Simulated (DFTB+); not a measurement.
Si$_{4}$H$_{9}$Br: energy and gradient calculation

The run: energy and gradient calculation of Si$_{4}$H$_{9}$Br. Method and program: GFN1-xTB, R-SCC, dispersion built in, COSMO solvent thf (DFTB+ 25.1).

The geometry comes from this level: GFN2-xTB.

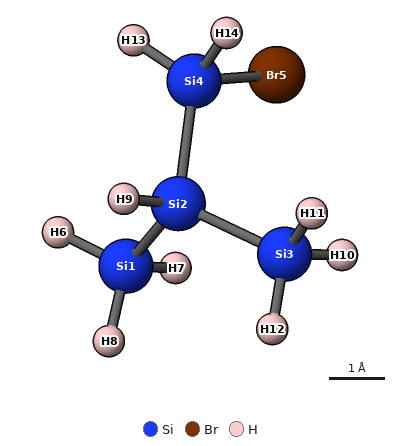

Fig. 1: The structure as given in the input (ball-and-stick view, seen at a tilt; atoms are numbered from 1 in the order of the input).

**The input (dftb_in.hsd)**
```
# GFN1-XTB energy and gradient
Geometry = GenFormat {
  <<< "geo.gen"
}

Hamiltonian = xTB {
  Method = "GFN1-xTB"
  Solvation = Cosmo {
    Solvent = fromName {
      "thf"
    }
    RadiiScaling = {
      Si = 1.1
      Br = 1.1
      H = 1.1
    }
    AngularGrid = 302
    FreeEnergyShift [kcal/mol] = 0.0
    Solver = DomainDecomposition {
      MaxMoment = 10
      Accuracy = 1e-08
    }
  }
}

Analysis = {
  PrintForces = Yes
}

Options = {
  WriteResultsTag = Yes
}

ParserOptions = {
  ParserVersion = 14
}
```

**File geo.gen**
```
14 C
Si Br H
   1  1     -1.727560      1.379160      0.526720
   2  1      0.212550      0.082780      0.584100
   3  1     -0.105270     -2.225080      0.452390
   4  1      1.760260      0.814910     -0.997370
   5  2      0.864210      0.435310     -3.023570
   6  3     -1.440420      2.809130      0.666600
   7  3     -2.434940      1.190560     -0.738540
   8  3     -2.635650      1.011110      1.614680
   9  3      0.937770      0.385760      1.843590
  10  3     -0.725990     -2.586470     -0.820590
  11  3      1.158000     -2.960410      0.557070
  12  3     -0.972930     -2.696000      1.533780
  13  3      2.069920      2.241470     -1.084000
  14  3      3.040040      0.117780     -1.114860
```

Launched with:
```bash
dftb+ > dftb.out
```

**What the program printed**
```
|  DFTB+ development version (commit: a23bfb2)

Reading input file 'dftb_in.hsd'
Parser version: 14

--------------------------------------------------------------------------------

Processed input in HSD format written to 'dftb_pin.hsd'

Starting initialization...
--------------------------------------------------------------------------------
OpenMP threads:              1
Chosen random seed:          245542185
Current stacksize:           unlimited
Mode:                        Static calculation
Self consistent charges:     Yes
SCC-tolerance:                 0.100000E-04
Max. scc iterations:                    100
Shell resolved Hubbard:      Yes
Spin polarisation:           No
Nr. of up electrons:            16.000000
Nr. of down electrons:          16.000000
Periodic boundaries:         No
Electronic solver:           Relatively robust
Mixer:                       Broyden mixer
Mixing parameter:                  0.200000
Nr. of chrg. vec. in memory:            100
Max. SCC-cycles:                        100
tblite library version:      0.3.0
-> parametrization:          GFN1-xTB
-> repulsion:                Yes
-> dispersion:               Yes
-> halogen bonding:          Yes
-> electrostatics:           Yes
   -> isotropic:             Yes
   -> anisotropic:           No
   -> third-order:           Yes
Electronic temperature:              0.950045E-03 H      0.258520E-01 eV
Initial charges:             Set automatically (system chrg:   0.000E+00)
Included shells:            Si:  s, p, d
                            Br:  s, p, d
                             H:  s, s2
Solvation:                   conductor like screening model
Dielectric constant:           1.000000E+01
Free energy shift:             0.000000E+00 H      0.000000E+00 eV
Grid points:                   4.228000E+03 total           302 per atom
Solver:                      domain decomposition
SASA model:                  No
Solvated fields rescaled:    Yes
Extra options:
                             Mulliken analysis
                             Force calculation
Force type                   original

--------------------------------------------------------------------------------

***  Geometry step: 0

 iSCC Total electronic   Diff electronic      SCC error
    1   -0.16263517E+02    0.00000000E+00    0.76000831E+00
    2   -0.16284900E+02   -0.16263517E+02    0.58643642E+00
    3   -0.16283466E+02   -0.21383741E-01    0.20091594E+00
    4   -0.16292512E+02    0.14341201E-02    0.11465588E+00
    5   -0.16295739E+02   -0.90460648E-02    0.33756947E-01
    6   -0.16296123E+02   -0.32264814E-02    0.69963922E-02
    7   -0.16296105E+02   -0.38445634E-03    0.11426983E-01
    8   -0.16296136E+02    0.18680747E-04    0.10891085E-02
    9   -0.16296136E+02   -0.31364137E-04    0.32558487E-03
   10   -0.16296136E+02   -0.91377849E-07    0.23586201E-03
   11   -0.16296136E+02   -0.31277818E-07    0.71600702E-04
   12   -0.16296136E+02   -0.57137584E-09    0.26847801E-04
   13   -0.16296136E+02   -0.70634343E-09    0.17119125E-04
   14   -0.16296136E+02   -0.21461588E-09    0.65815992E-06

Total Energy:                      -16.1811824083 H         -440.3124 eV
Extrapolated to 0K:                -16.1811824083 H         -440.3124 eV
Total Mermin free energy:          -16.1811824083 H         -440.3124 eV
Force related energy:              -16.1811824083 H         -440.3124 eV

Cavity information written to dftbp.cosmo

--------------------------------------------------------------------------------
--------------------------------------------------------------------------------
SCC                                    +       0.40 ( 94.2%)       0.41 ( 94.3%)
Post-SCC processing                    +       0.02 (  3.6%)       0.01 (  3.4%)
--------------------------------------------------------------------------------
Missing                                +       0.01 (  2.2%)       0.01 (  2.3%)
Total                                  =       0.43 (100.0%)       0.44 (100.0%)
--------------------------------------------------------------------------------
```

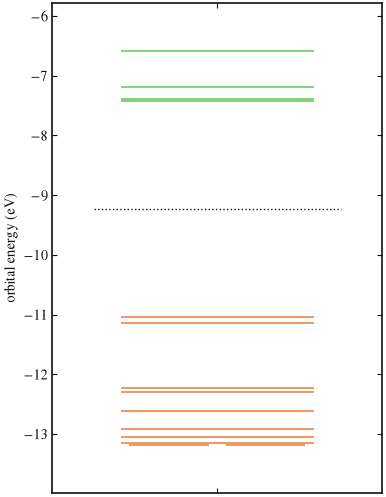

Fig. 2: Orbital energies near the frontier; the dotted line parts filled from empty levels, and levels within 0.02 eV of each other stand side by side. Highest filled −11.05 eV, lowest empty −7.43 eV, 3.62 eV apart.

**Summary**

- outcome: converged
- Mermin free energy: −16.181182 hartree
- solvation energy: −0.001742 hartree
- basis functions: 63
- largest force: 0.545 eV/Å
- HOMO: −11.05 eV
- LUMO: −7.43 eV
- dipole moment: 2.54 D
- hardware: 1 thread of AMD EPYC (Zen 5), 32 GiB of memory available, shared host
- peak memory: 0.073 GiB

**Notes**

Settings noted for this run: angular_grid.

The DFTB+ run behind this (14 atoms in its input) took 0.46 s of wall time on one thread of AMD EPYC 9R45 (Zen 5). The machine was shared with other jobs, which can slow a run.
